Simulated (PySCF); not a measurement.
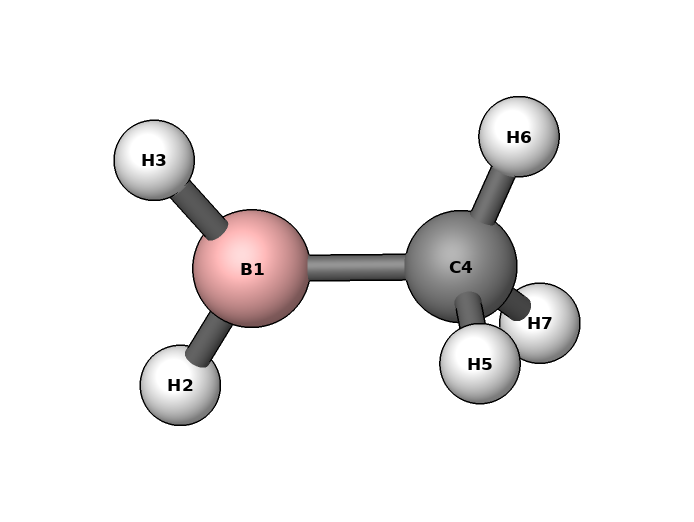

The questions are on ESP-fitted charges. The geometry was computed by an optimisation with PBE0-D3(BJ)/def2-SVP. No frequency run is at hand to confirm it as a minimum. Method: PBE0/pcSseg-1, gas phase (PySCF 2.14.0).

Give the ESP-fitted charges atom by atom.

```
atom  value (e)
  B1       0.52
  H2      −0.19
  H3      −0.19
  C4      −0.49
  H5       0.13
  H6       0.11
  H7       0.11
```

The PBE0/pcSseg-1 NMR shielding run behind this (7 atoms in its input) took 2.3 s of wall time on one thread (processor not recorded).
